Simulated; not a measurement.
# Sc on the Ga site in GaAs: how the atoms around it move

Sc on the Ga site in GaAs, a crystal with space group F4̄3m: charge state −1, in a supercell of 54 atoms whose total spin moment was set to 1 μB. The atoms were relaxed with r²SCAN.

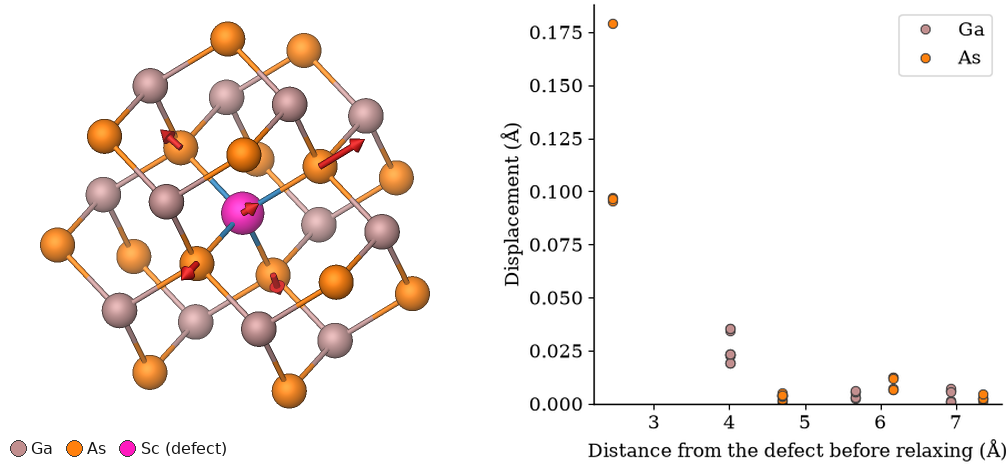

Left: the surroundings of the defect before relaxing, with arrows 8 times as long as the displacements. Right: how far each other atom moves.

The nearest neighbours of the Sc atom are four As. Their distance from it grows from 2.45 to 2.57 Å on average. The largest displacement of another atom is 0.18 Å; beyond 6.0 Å, half the shortest distance between a defect and its periodic image, no atom moves by more than 0.02 Å.

Cost of the run (relaxation of atoms, r2SCAN, spin-polarised, ScGa26As27, 54 atoms, charge -1, k-mesh 2×2×2, cutoff 500 eV): 24 min of wall time on 4 threads of Intel Xeon 6975P-C (Granite Rapids), shared host.
